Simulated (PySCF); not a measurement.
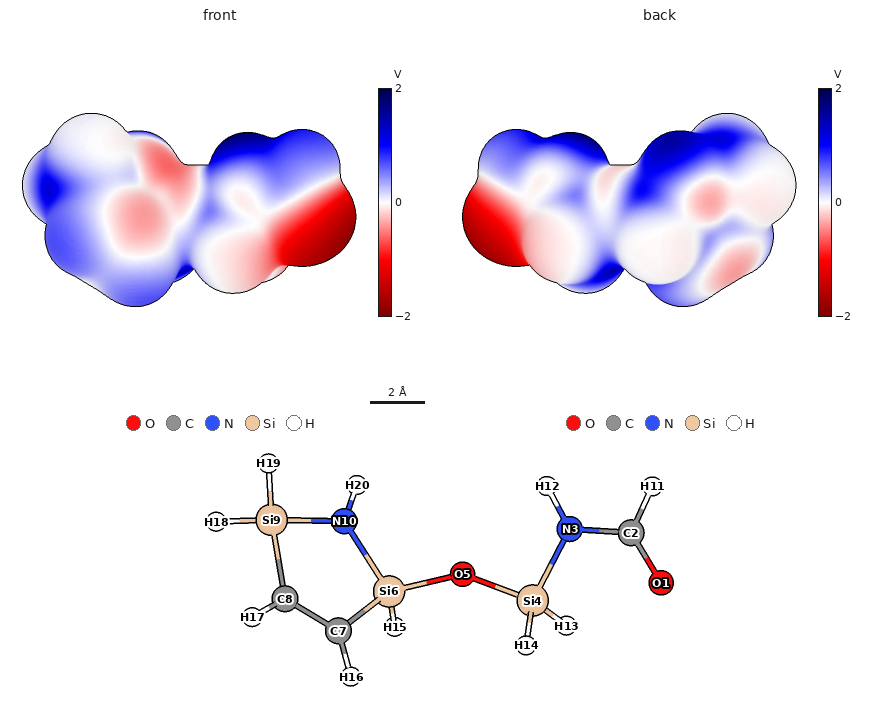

Figure 1: C$_{3}$H$_{10}$N$_{2}$O$_{2}$Si$_{3}$. The molecular electrostatic potential painted on the density surface at 0.001 e/bohr³, seen from the front and from behind; the colour scale runs from red (negative) to blue (positive). The bare structure is drawn below in the same view.

Geometry: GFN2-xTB.

All numbers below come from PBE0/pcSseg-1, SCF density, gas phase, non-relativistic (PySCF 2.14.0).

The calculation's input:

```
{"job": {"kind": "nmr", "xc": "PBE0", "basis": "pcSseg-1"}, "charge": 0, "multiplicity": 1}
O      4.784227    -0.330415    -0.741438
C      4.226832    -0.583621     0.297666
N      2.936728    -0.295113     0.515554
Si     2.050313     0.482274    -0.780085
O      0.607344     0.697633    -0.091280
Si    -0.958547     1.102373    -0.277091
C     -1.956902    -0.112012    -1.305117
C     -2.993792    -0.669941    -0.682806
Si    -3.233957    -0.154002     1.111517
N     -1.802688     0.824184     1.202487
H      4.743670    -1.072758     1.144444
H      2.520016    -0.530698     1.401953
H      2.631990     1.784725    -1.071827
H      1.937867    -0.424640    -1.914049
H     -0.977385     2.492024    -0.729279
H     -1.724716    -0.343191    -2.336877
H     -3.638870    -1.381872    -1.181930
H     -4.443743     0.652432     1.315566
H     -3.169688    -1.264291     2.068283
H     -1.543847     1.293351     2.051272
```

Run with:

```sh
OMP_NUM_THREADS=1 python probes_run.py task.json out
```

> Describe the electrostatic potential map.

The most negative region (about −1.8 V) lies over O1, the most positive (about +1.7 V) over H12. O1 is a likely acceptor of a hydrogen bond.

> What dipole moment does the calculation give?

Its dipole moment is 3.70 D.

Cost: the PBE0/pcSseg-1 NMR shielding run behind this (20 atoms in its input) took 2.2 min of wall time on one thread of Arm Neoverse N1, with a peak memory of 1.1 GiB. The host was shared with other jobs.
